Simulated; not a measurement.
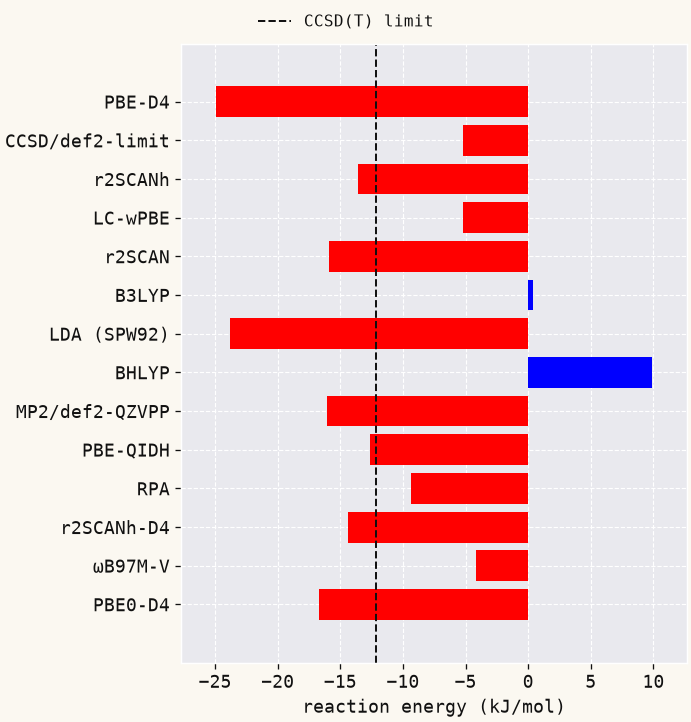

Electronic reaction energy of B₂SiH₆O (BOB[SiH3]) + CH₄Se (C[SeH]) → CH₇BSeSi (C[Se]B[SiH3]) + BH₃O (BO) (SMILES in brackets) at several levels (functionals in def2-TZVPP unless a basis is named), isolated molecules at PBE0-D4 triple-zeta geometries, minima by their frequencies, no zero-point or thermal terms. The line is frozen-core CCSD(T) at the basis limit (MP2 extrapolated from triple and quadruple zeta, plus CCSD(T) less MP2 in a smaller set). PBE-QIDH and RPA hold a correlation term that converges slowly with the basis, so part of the distance to the limit is basis error. No dispersion term is added to r2SCANh, LC-wPBE, r2SCAN, B3LYP, BHLYP and PBE-QIDH. The distance of MP2/def2-QZVPP to the limit includes basis error.

Which level comes closest to the line (CCSD(T) limit), and which misses most?

Closest PBE-QIDH (−12.6 kJ/mol), against −12.1 kJ/mol; farthest BHLYP (9.9 kJ/mol).

What range do the values span, the line included?

From −24.9 kJ/mol (PBE-D4) to 9.9 kJ/mol (BHLYP).

Caveats: no scalar relativity up to krypton; outer-core shells are correlated without core-valence functions, which makes the correlated values less sure; one conformer of each flexible molecule.
